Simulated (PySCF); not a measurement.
# How the numerical set-up moves the result for PBr (triplet)

Which parts of the numerical set-up matter for PBr (triplet)? Each run edits the base script.

The runs use PySCF 2.14.0; method and basis as typed in the scripts.

5 further runs of the same task are left out: 5 that didn't finish.

## Step 1: The starting structure

PBr (triplet): 2 atoms, charge 0, spin multiplicity 3.

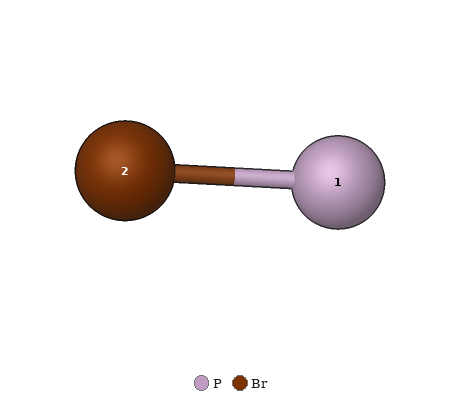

As it starts; phosphorus pink, bromine brown; atoms are numbered from 1 in the order of the file.

## Step 2: The run that the others are compared with

The input, input.py:

```python
from pyscf import gto, scf, mcscf

mol = gto.M(
    atom='P 0 0 0; Br 0 0 2.289',
    basis='crenbl',
    ecp={'P': 'crenbl', 'Br': 'crenbl'},
    charge=0,
    spin=2,
    verbose=4,
)
mf = scf.ROHF(mol)
mf.kernel()
mc = mcscf.CASSCF(mf, 8, 6)
mc.kernel()
mc.analyze()
mf.dip_moment()
print('orbital energies (hartree):', mf.mo_energy[..., max(0, mol.nelec[1]-3):mol.nelec[0]+3].round(4))
```

Command:

```sh
$ OMP_NUM_THREADS=1 python input.py
```

The log of this run is left out.

It gives: E(SCF) = -159.413595 Eh, 9 cycles, E(CAS) − E(SCF) = -0.03072 Eh, μ = 2.22 D (of the SCF density).

The bond length is a typed value, not an optimised one. The triplet is typed in the script; nothing here shows that it is the ground state.

## Step 3: 6-31g (core potential off)

Edit 1 changes basis set: crenbl → 6-31g; core potential: on → off. The core potential changes with it: totals don't compare.

Changes to input.py since step 2:

```diff
@@ -4,4 +4,3 @@
     atom='P 0 0 0; Br 0 0 2.289',
-    basis='crenbl',
-    ecp={'P': 'crenbl', 'Br': 'crenbl'},
+    basis='6-31g',
     charge=0,
```

Command:

```sh
$ OMP_NUM_THREADS=1 python input.py
```

Output:

```text
[lines on the frontier levels of each cycle are left out]
PySCF version 2.14.0

[INPUT] verbose = 4
[INPUT] num. atoms = 2
[INPUT] num. electrons = 50
[INPUT] charge = 0
[INPUT] spin (= nelec alpha-beta = 2S) = 2
[INPUT] symmetry False subgroup None
[INPUT] Mole.unit = angstrom
[INPUT] Symbol           X                Y                Z      unit          X                Y                Z       unit  Magmom
[INPUT]  1 P      0.000000000000   0.000000000000   0.000000000000 AA    0.000000000000   0.000000000000   0.000000000000 Bohr   0.0
[INPUT]  2 Br     0.000000000000   0.000000000000   2.289000000000 AA    0.000000000000   0.000000000000   4.325583099129 Bohr   0.0

nuclear repulsion = 121.37091993578
number of shells = 18
number of NR pGTOs = 136
number of NR cGTOs = 40
basis = 6-31g
ecp = {}

******** <class 'pyscf.scf.rohf.ROHF'> ********
method = ROHF
initial guess = minao
damping factor = 0
level_shift factor = 0
DIIS = <class 'pyscf.scf.diis.CDIIS'>
diis_start_cycle = 1
diis_space = 8
diis_damp = 0
SCF conv_tol = 1e-09
SCF conv_tol_grad = None
SCF max_cycles = 50
direct_scf = True
direct_scf_tol = 1e-13
num. doubly occ = 24  num. singly occ = 2
Set gradient conv threshold to 3.16228e-05
init E= -2911.46291581466
cycle= 1 E= -2912.70891986388  delta_E= -1.25  |g|= 0.232  |ddm|= 1.21
cycle= 2 E= -2912.72909864885  delta_E= -0.0202  |g|= 0.118  |ddm|= 0.464
cycle= 3 E= -2912.73552579369  delta_E= -0.00643  |g|= 0.0319  |ddm|= 0.174
cycle= 4 E= -2912.73610317823  delta_E= -0.000577  |g|= 0.00624  |ddm|= 0.0503
cycle= 5 E= -2912.73616101446  delta_E= -5.78e-05  |g|= 0.0021  |ddm|= 0.0189
cycle= 6 E= -2912.73616533851  delta_E= -4.32e-06  |g|= 0.000996  |ddm|= 0.00547
cycle= 7 E= -2912.73616626732  delta_E= -9.29e-07  |g|= 9.66e-05  |ddm|= 0.00248
cycle= 8 E= -2912.73616627658  delta_E= -9.26e-09  |g|= 1.25e-05  |ddm|= 0.000296
cycle= 9 E= -2912.73616627688  delta_E= -2.96e-10  |g|= 2.01e-06  |ddm|= 4.17e-05
Extra cycle  E= -2912.73616627688  delta_E= -9.09e-13  |g|= 9.71e-07  |ddm|= 5.33e-06
converged SCF energy = -2912.73616627688

******** <class 'pyscf.mcscf.mc1step.CASSCF'> ********
CAS (4e+2e, 8o), ncore = 22, nvir = 10
max_cycle_macro = 50
max_cycle_micro = 4
conv_tol = 1e-07
conv_tol_grad = None
orbital rotation max_stepsize = 0.02
orbital rotation threshold for CI restart = 0.01
augmented hessian ah_max_cycle = 30
augmented hessian ah_conv_tol = 1e-12
augmented hessian ah_linear dependence = 1e-14
augmented hessian ah_level shift = 1e-08
augmented hessian ah_start_tol = 2.5
augmented hessian ah_start_cycle = 3
augmented hessian ah_grad_trust_region = 3
kf_trust_region = 3
kf_interval = 4
ci_response_space = 4
ci_grad_trust_region = 3
with_dep4 0
natorb = False
canonicalization = True
sorting_mo_energy = False
ao2mo_level = 2
internal_rotation = False
******** <class 'pyscf.fci.direct_spin1.FCISolver'> ********
max. cycles = 50
conv_tol = 1e-08
davidson only = False
linear dependence = 1e-12
level shift = 0.001
max iter space = 12
nroots = 1
pspace_size = 400
spin = None
CASCI E = -2912.73982859128  S^2 = 2.0000000
Set conv_tol_grad to 0.000316228
macro iter   1 ( 21 JK    4 micro), CASSCF E = -2912.74145893994  dE = -1.63034866e-03  S^2 = 2.0000000
               |grad[o]|=0.00805  |grad[c]|=0.0105  |ddm|=0.00634  |maxRot[o]|=0.294
macro iter   2 ( 21 JK    4 micro), CASSCF E = -2912.74504320185  dE = -3.58426190e-03  S^2 = 2.0000000
               |grad[o]|=0.00716  |grad[c]|=0.0118  |ddm|=0.00754  |maxRot[o]|=0.312
macro iter   3 ( 21 JK    4 micro), CASSCF E = -2912.74776305966  dE = -2.71985782e-03  S^2 = 2.0000000
               |grad[o]|=0.00624  |grad[c]|=0.0129  |ddm|=0.0114  |maxRot[o]|= 0.22
macro iter   4 ( 21 JK    4 micro), CASSCF E = -2912.74964763425  dE = -1.88457459e-03  S^2 = 2.0000000
               |grad[o]|=0.00551  |grad[c]|=0.014  |ddm|=0.00816  |maxRot[o]|=0.159
macro iter   5 ( 21 JK    4 micro), CASSCF E = -2912.75240134315  dE = -2.75370890e-03  S^2 = 2.0000000
               |grad[o]|=0.0082  |grad[c]|=0.0148  |ddm|=0.0091  |maxRot[o]|=0.159
macro iter   6 ( 21 JK    4 micro), CASSCF E = -2912.75584135669  dE = -3.44001354e-03  S^2 = 2.0000000
               |grad[o]|=0.0113  |grad[c]|=0.0147  |ddm|=0.0105  |maxRot[o]|=0.159
macro iter   7 ( 21 JK    4 micro), CASSCF E = -2912.75960274446  dE = -3.76138777e-03  S^2 = 2.0000000
               |grad[o]|=0.0126  |grad[c]|=0.0128  |ddm|=0.0118  |maxRot[o]|=0.159
macro iter   8 ( 21 JK    4 micro), CASSCF E = -2912.76291821437  dE = -3.31546991e-03  S^2 = 2.0000000
               |grad[o]|=0.0115  |grad[c]|=0.0115  |ddm|=0.0128  |maxRot[o]|=0.159
macro iter   9 ( 21 JK    4 micro), CASSCF E = -2912.76474721842  dE = -1.82900405e-03  S^2 = 2.0000000
               |grad[o]|=0.00799  |grad[c]|=0.00972  |ddm|=0.0115  |maxRot[o]|=0.218
macro iter  10 ( 21 JK    4 micro), CASSCF E = -2912.76578422031  dE = -1.03700189e-03  S^2 = 2.0000000
               |grad[o]|=0.00455  |grad[c]|=0.00617  |ddm|=0.00671  |maxRot[o]|=0.308
[... 16 lines of further cycles left out ...]
macro iter  19 (  4 JK    1 micro), CASSCF E = -2912.76668331695  dE = -1.41154051e-05  S^2 = 2.0000000
               |grad[o]|=0.000189  |grad[c]|=0.00293  |ddm|=0.000617  |maxRot[o]|= 0.04
macro iter  20 (  8 JK    2 micro), CASSCF E = -2912.76672985080  dE = -4.65338508e-05  S^2 = 2.0000000
               |grad[o]|=0.000221  |grad[c]|=0.00446  |ddm|=0.0016  |maxRot[o]|=0.0993
macro iter  21 ( 19 JK    4 micro), CASSCF E = -2912.76694129987  dE = -2.11449070e-04  S^2 = 2.0000000
               |grad[o]|=0.000298  |grad[c]|=0.00612  |ddm|=0.00286  |maxRot[o]|=0.274
macro iter  22 ( 20 JK    4 micro), CASSCF E = -2912.76717562427  dE = -2.34324405e-04  S^2 = 2.0000000
               |grad[o]|=0.000443  |grad[c]|=0.00567  |ddm|=0.003  |maxRot[o]|=0.292
macro iter  23 ( 15 JK    4 micro), CASSCF E = -2912.76723681202  dE = -6.11877508e-05  S^2 = 2.0000000
               |grad[o]|=0.000348  |grad[c]|=0.00247  |ddm|=0.00178  |maxRot[o]|=0.169
macro iter  24 ( 10 JK    2 micro), CASSCF E = -2912.76724225008  dE = -5.43805436e-06  S^2 = 2.0000000
               |grad[o]|=0.000259  |grad[c]|=0.000968  |ddm|=0.000537  |maxRot[o]|=0.0327
macro iter  25 (  5 JK    1 micro), CASSCF E = -2912.76724312543  dE = -8.75352271e-07  S^2 = 2.0000000
               |grad[o]|=5.62e-05  |grad[c]|=0.000706  |ddm|=0.000114  |maxRot[o]|=0.0101
macro iter  26 (  4 JK    1 micro), CASSCF E = -2912.76724361587  dE = -4.90439561e-07  S^2 = 2.0000000
               |grad[o]|=3.96e-05  |grad[c]|=0.000531  |ddm|=7.4e-05  |maxRot[o]|=0.00758
macro iter  27 (  3 JK    1 micro), CASSCF E = -2912.76724389633  dE = -2.80456788e-07  S^2 = 2.0000000
               |grad[o]|=3.35e-05  |grad[c]|=0.000401  |ddm|=5.77e-05  |maxRot[o]|=0.00578
macro iter  28 (  1 JK    1 micro), CASSCF E = -2912.76724389647  dE = -1.43245416e-10  S^2 = 2.0000000
               |grad[o]|=2.3e-05  |grad[c]|=1.39e-05  |ddm|=    0  |maxRot[o]|=    0
1-step CASSCF converged in  28 macro (375 JK  77 micro) steps
CASSCF canonicalization
Density matrix diagonal elements [1.96849023 1.95761943 1.00703091 0.99772738 0.05740554 0.00250863
 0.00592828 0.00328961]
CASSCF energy = -2912.76724389647
CASCI E = -2912.76724389647  E(CI) = -7.15773152856673  S^2 = 2.0000000
Natural occ [1.98656547 1.94486833 1.0042573  0.9976139  0.05555672 0.00635424
 0.0024095  0.00237453]
Natural orbital (expansion on meta-Lowdin AOs) in CAS space
               #1        #2        #3        #4        #5
0 P 1s           0.00006  -0.00076   0.00000  -0.00000  -0.00097
0 P 2s          -0.00065   0.00955  -0.00001   0.00000   0.00925
0 P 3s          -0.00317   0.13184  -0.00001   0.00000   0.16369
0 P 4s           0.00008   0.03780   0.00002   0.00000   0.06884
0 P 2px         -0.00185   0.00001  -0.00081  -0.00603   0.00000
0 P 2py         -0.01333   0.00004  -0.00588   0.00083   0.00000
0 P 2pz         -0.00006   0.01032  -0.00000   0.00000  -0.00503
0 P 3px          0.03625  -0.00003   0.13217   0.97163  -0.00002
0 P 3py          0.26193   0.00005   0.95503  -0.13447  -0.00014
0 P 3pz          0.00114  -0.60954   0.00007  -0.00001   0.76476
0 P 4px         -0.00053  -0.00001   0.00051   0.00161   0.00002
0 P 4py         -0.00381  -0.00004   0.00370  -0.00022   0.00014
0 P 4pz         -0.00006   0.04894   0.00006   0.00000  -0.08534
1 Br 1s         -0.00002   0.00005   0.00000  -0.00000   0.00030
1 Br 2s         -0.00001   0.00018   0.00000  -0.00000   0.00115
1 Br 3s         -0.00204   0.00928   0.00006  -0.00000   0.01302
1 Br 4s         -0.00511  -0.02870   0.00015  -0.00000   0.15850
1 Br 5s          0.00022   0.02436  -0.00005  -0.00000  -0.08116
1 Br 2px         0.00014  -0.00000  -0.00005  -0.00030  -0.00000
1 Br 2py         0.00100   0.00000  -0.00037   0.00004  -0.00000
1 Br 2pz        -0.00000   0.00086   0.00000   0.00000   0.00090
1 Br 3px        -0.00263   0.00000   0.00039   0.00189   0.00000
1 Br 3py        -0.01897  -0.00001   0.00283  -0.00026   0.00000
1 Br 3pz        -0.00001  -0.01409  -0.00000  -0.00000  -0.00688
1 Br 4px         0.13214  -0.00007  -0.03621  -0.19078  -0.00001
1 Br 4py         0.95487   0.00027  -0.26162   0.02640  -0.00002
1 Br 4pz         0.00094   0.77740   0.00009   0.00001   0.57802
1 Br 5px         0.00201   0.00001  -0.00341  -0.02621   0.00005
1 Br 5py         0.01456   0.00005  -0.02465   0.00363   0.00031
1 Br 5pz        -0.00003  -0.03105  -0.00017  -0.00001  -0.10039
1 Br 3dxy        0.00003  -0.00007  -0.00000  -0.00000  -0.00000
1 Br 3dyz        0.00104   0.00002   0.00249  -0.00036   0.00000
1 Br 3dz^2       0.00004   0.00078   0.00000   0.00000  -0.00523
1 Br 3dxz        0.00014   0.00000   0.00035   0.00262   0.00000
1 Br 3dx2-y2    -0.00008   0.00024   0.00000  -0.00000   0.00001
1 Br 4dxy        0.00000  -0.00001  -0.00000  -0.00000  -0.00018
1 Br 4dyz       -0.00307   0.00000  -0.00346   0.00049   0.00010
1 Br 4dz^2      -0.00002  -0.00655  -0.00000  -0.00000   0.00888
1 Br 4dxz       -0.00042   0.00000  -0.00048  -0.00352   0.00001
1 Br 4dx2-y2    -0.00000   0.00002   0.00000  -0.00000   0.00064
               #6        #7        #8
0 P 1s          -0.00000  -0.00000  -0.00000
0 P 2s           0.00004   0.00000  -0.00001
0 P 3s           0.00015   0.00001   0.00011
0 P 4s           0.00103  -0.00030  -0.00723
0 P 2px          0.00002   0.00121   0.00018
0 P 2py          0.00013  -0.00017   0.00131
0 P 2pz         -0.00000   0.00000   0.00002
0 P 3px          0.00247   0.00440  -0.00128
0 P 3py          0.01782  -0.00061  -0.00929
0 P 3pz          0.00057   0.00001   0.00007
0 P 4px          0.04671   0.96737   0.12891
0 P 4py          0.33749  -0.13401   0.93070
0 P 4pz          0.00179   0.00074   0.01462
1 Br 1s          0.00001  -0.00000  -0.00001
1 Br 2s          0.00003  -0.00000  -0.00003
1 Br 3s          0.00002  -0.00001  -0.00014
1 Br 4s          0.00028  -0.00002  -0.00048
1 Br 5s          0.00724  -0.00028  -0.00781
1 Br 2px        -0.00016  -0.00034   0.00005
1 Br 2py        -0.00115   0.00005   0.00033
1 Br 2pz        -0.00000   0.00000   0.00002
1 Br 3px         0.00050   0.00103  -0.00014
1 Br 3py         0.00363  -0.00014  -0.00101
1 Br 3pz         0.00001  -0.00000  -0.00005
1 Br 4px        -0.00245   0.00202   0.00157
1 Br 4py        -0.01769  -0.00028   0.01133
1 Br 4pz         0.00010  -0.00005  -0.00090
1 Br 5px         0.12880   0.21131  -0.04664
1 Br 5py         0.93084  -0.02919  -0.33723
1 Br 5pz         0.00238  -0.00089  -0.01614
1 Br 3dxy       -0.00000  -0.00000   0.00000
1 Br 3dyz       -0.00096  -0.00024   0.00260
1 Br 3dz^2       0.00003   0.00000   0.00007
1 Br 3dxz       -0.00013   0.00170   0.00036
1 Br 3dx2-y2     0.00001  -0.00000  -0.00000
1 Br 4dxy       -0.00022  -0.00004   0.00015
1 Br 4dyz       -0.01156   0.00364  -0.02125
1 Br 4dz^2       0.00033  -0.00005  -0.00091
1 Br 4dxz       -0.00160  -0.02631  -0.00293
1 Br 4dx2-y2     0.00081  -0.00002  -0.00055
<mo_coeff-mcscf|mo_coeff-hf>  1      1        1.00000000
<mo_coeff-mcscf|mo_coeff-hf>  2      2        1.00000000
<mo_coeff-mcscf|mo_coeff-hf>  3      3        0.99999999
<mo_coeff-mcscf|mo_coeff-hf>  4      4        0.99999998
<mo_coeff-mcscf|mo_coeff-hf>  5      6        0.96252459
<mo_coeff-mcscf|mo_coeff-hf>  6      5        0.96252461
<mo_coeff-mcscf|mo_coeff-hf>  7      7        0.99999900
<mo_coeff-mcscf|mo_coeff-hf>  8      8        0.99999878
<mo_coeff-mcscf|mo_coeff-hf>  9      9        0.99999132
<mo_coeff-mcscf|mo_coeff-hf>  10     11       0.97722491
<mo_coeff-mcscf|mo_coeff-hf>  11     10       0.97726044
<mo_coeff-mcscf|mo_coeff-hf>  12     12       0.99997994
<mo_coeff-mcscf|mo_coeff-hf>  13     13       0.93215758
<mo_coeff-mcscf|mo_coeff-hf>  14     14       0.93209575
<mo_coeff-mcscf|mo_coeff-hf>  15     15       0.99940692
<mo_coeff-mcscf|mo_coeff-hf>  16     16       0.95588964
<mo_coeff-mcscf|mo_coeff-hf>  17     17       0.95589003
<mo_coeff-mcscf|mo_coeff-hf>  18     18       0.92714040
<mo_coeff-mcscf|mo_coeff-hf>  19     19       0.92659602
<mo_coeff-mcscf|mo_coeff-hf>  20     20       0.98366398
<mo_coeff-mcscf|mo_coeff-hf>  21     21       0.98716779
<mo_coeff-mcscf|mo_coeff-hf>  22     23       0.61279774
<mo_coeff-mcscf|mo_coeff-hf>  22     24      -0.79004160
<mo_coeff-mcscf|mo_coeff-hf>  23     22      -0.58999859
<mo_coeff-mcscf|mo_coeff-hf>  23     23       0.62884275
<mo_coeff-mcscf|mo_coeff-hf>  23     24       0.48768980
<mo_coeff-mcscf|mo_coeff-hf>  24     22       0.77559174
<mo_coeff-mcscf|mo_coeff-hf>  24     23       0.47829322
<mo_coeff-mcscf|mo_coeff-hf>  25     25       0.99999031
<mo_coeff-mcscf|mo_coeff-hf>  26     26       0.99985073
<mo_coeff-mcscf|mo_coeff-hf>  27     27       0.91505641
<mo_coeff-mcscf|mo_coeff-hf>  28     29       0.81965369
<mo_coeff-mcscf|mo_coeff-hf>  28     33      -0.43535870
<mo_coeff-mcscf|mo_coeff-hf>  29     29       0.46858097
<mo_coeff-mcscf|mo_coeff-hf>  29     33       0.84029554
<mo_coeff-mcscf|mo_coeff-hf>  30     30       0.93579708
<mo_coeff-mcscf|mo_coeff-hf>  31     28      -0.99216866
<mo_coeff-mcscf|mo_coeff-hf>  32     31       0.89350770
<mo_coeff-mcscf|mo_coeff-hf>  33     32      -0.97611513
<mo_coeff-mcscf|mo_coeff-hf>  34     34       0.94061523
<mo_coeff-mcscf|mo_coeff-hf>  35     35       0.97010729
<mo_coeff-mcscf|mo_coeff-hf>  36     36       0.99771216
<mo_coeff-mcscf|mo_coeff-hf>  37     37       0.99771693
<mo_coeff-mcscf|mo_coeff-hf>  38     38       0.91933647
<mo_coeff-mcscf|mo_coeff-hf>  39     39       0.93950932
<mo_coeff-mcscf|mo_coeff-hf>  40     40       0.97852658
** Largest CI components **
  [alpha occ-orbitals] [beta occ-orbitals]            CI coefficient
  [0 1 2 3]            [0 1]                           0.976784460377
 ** Mulliken pop on meta-lowdin orthogonal AOs  **
 ** Mulliken pop  **
pop of  0 P 1s            2.00000
pop of  0 P 2s            1.99930
pop of  0 P 3s            1.94465
pop of  0 P 4s            0.00419
pop of  0 P 2px           1.99996
pop of  0 P 2py           1.99996
pop of  0 P 2pz           1.99994
pop of  0 P 3px           1.03512
pop of  0 P 3py           1.07190
pop of  0 P 3pz           0.80347
pop of  0 P 4px           0.00239
pop of  0 P 4py           0.00288
pop of  0 P 4pz           0.00551
pop of  1 Br 1s           2.00000
pop of  1 Br 2s           1.99997
pop of  1 Br 3s           1.99952
pop of  1 Br 4s           1.94712
pop of  1 Br 5s           0.00343
pop of  1 Br 2px          2.00000
pop of  1 Br 2py          2.00000
pop of  1 Br 2pz          2.00000
pop of  1 Br 3px          1.99997
pop of  1 Br 3py          1.99996
pop of  1 Br 3pz          1.99988
pop of  1 Br 4px          1.96136
pop of  1 Br 4py          1.91800
pop of  1 Br 4pz          1.28943
pop of  1 Br 5px          0.00122
pop of  1 Br 5py          0.00686
pop of  1 Br 5pz          0.00409
pop of  1 Br 3dxy         1.99992
pop of  1 Br 3dyz         1.99992
pop of  1 Br 3dz^2        1.99975
pop of  1 Br 3dxz         1.99992
pop of  1 Br 3dx2-y2      1.99992
pop of  1 Br 4dxy         0.00008
pop of  1 Br 4dyz         0.00009
pop of  1 Br 4dz^2        0.00018
pop of  1 Br 4dxz         0.00009
pop of  1 Br 4dx2-y2      0.00008
 ** Mulliken atomic charges  **
charge of    0P =      0.13073
charge of    1Br =     -0.13073
Mulliken spin population analysis on meta-Lowdin AOs:
 ** Mulliken pop on meta-lowdin orthogonal AOs  **
 ** Mulliken pop  **
pop of  0 P 1s           -0.00000
pop of  0 P 2s           -0.00001
pop of  0 P 3s           -0.00331
pop of  0 P 4s           -0.00039
pop of  0 P 2px           0.00004
pop of  0 P 2py           0.00004
pop of  0 P 2pz           0.00001
pop of  0 P 3px           0.95648
pop of  0 P 3py           0.91931
pop of  0 P 3pz           0.07727
pop of  0 P 4px           0.00226
pop of  0 P 4py           0.00237
pop of  0 P 4pz           0.00070
pop of  1 Br 1s          -0.00000
pop of  1 Br 2s          -0.00000
pop of  1 Br 3s          -0.00002
pop of  1 Br 4s           0.00083
pop of  1 Br 5s           0.00034
pop of  1 Br 2px          0.00000
pop of  1 Br 2py          0.00000
pop of  1 Br 2pz         -0.00000
pop of  1 Br 3px          0.00000
pop of  1 Br 3py          0.00001
pop of  1 Br 3pz         -0.00002
pop of  1 Br 4px          0.03762
pop of  1 Br 4py          0.07438
pop of  1 Br 4pz         -0.06955
pop of  1 Br 5px          0.00081
pop of  1 Br 5py          0.00122
pop of  1 Br 5pz         -0.00045
pop of  1 Br 3dxy        -0.00000
pop of  1 Br 3dyz         0.00001
pop of  1 Br 3dz^2        0.00000
pop of  1 Br 3dxz         0.00001
pop of  1 Br 3dx2-y2     -0.00000
pop of  1 Br 4dxy        -0.00000
pop of  1 Br 4dyz         0.00001
pop of  1 Br 4dz^2        0.00001
pop of  1 Br 4dxz         0.00001
pop of  1 Br 4dx2-y2     -0.00000
 ** Mulliken atomic charges  **
charge of    0P =     13.04524
charge of    1Br =     34.95476
spop of 0 P 1s         -0.00000
spop of 0 P 2s         -0.00001
spop of 0 P 3s         -0.00331
spop of 0 P 4s         -0.00039
spop of 0 P 2px         0.00004
spop of 0 P 2py         0.00004
spop of 0 P 2pz         0.00001
spop of 0 P 3px         0.95648
spop of 0 P 3py         0.91931
spop of 0 P 3pz         0.07727
spop of 0 P 4px         0.00226
spop of 0 P 4py         0.00237
spop of 0 P 4pz         0.00070
spop of 1 Br 1s        -0.00000
spop of 1 Br 2s        -0.00000
spop of 1 Br 3s        -0.00002
spop of 1 Br 4s         0.00083
spop of 1 Br 5s         0.00034
spop of 1 Br 2px        0.00000
spop of 1 Br 2py        0.00000
spop of 1 Br 2pz       -0.00000
spop of 1 Br 3px        0.00000
spop of 1 Br 3py        0.00001
spop of 1 Br 3pz       -0.00002
spop of 1 Br 4px        0.03762
spop of 1 Br 4py        0.07438
spop of 1 Br 4pz       -0.06955
spop of 1 Br 5px        0.00081
spop of 1 Br 5py        0.00122
spop of 1 Br 5pz       -0.00045
spop of 1 Br 3dxy      -0.00000
spop of 1 Br 3dyz       0.00001
spop of 1 Br 3dz^2      0.00000
spop of 1 Br 3dxz       0.00001
spop of 1 Br 3dx2-y2   -0.00000
spop of 1 Br 4dxy      -0.00000
spop of 1 Br 4dyz       0.00001
spop of 1 Br 4dz^2      0.00001
spop of 1 Br 4dxz       0.00001
spop of 1 Br 4dx2-y2   -0.00000
Mulliken atomic spins:
spin of  0P =      1.95476
spin of  1Br =      0.04524
Dipole moment(X, Y, Z, Debye): -0.00000,  0.00000, -2.16929
orbital energies (hartree): [-0.4511 -0.4425 -0.4425 -0.187  -0.187   0.0545  0.3634  0.4419]
```

Wall time 3.1 s (1 thread of AMD EPYC 9R45, shared host).

Result: E(SCF) = -2912.736166 Eh, 9 cycles, E(CAS) − E(SCF) = -0.03108 Eh, μ = 2.17 D (of the SCF density).

Natural occupations of the active orbitals: 1.99, 1.94, 1.00, 1.00, 0.06, 0.01, 0.00, 0.00. All lie within 0.1 of a whole number.

[end of part 1 of 4]
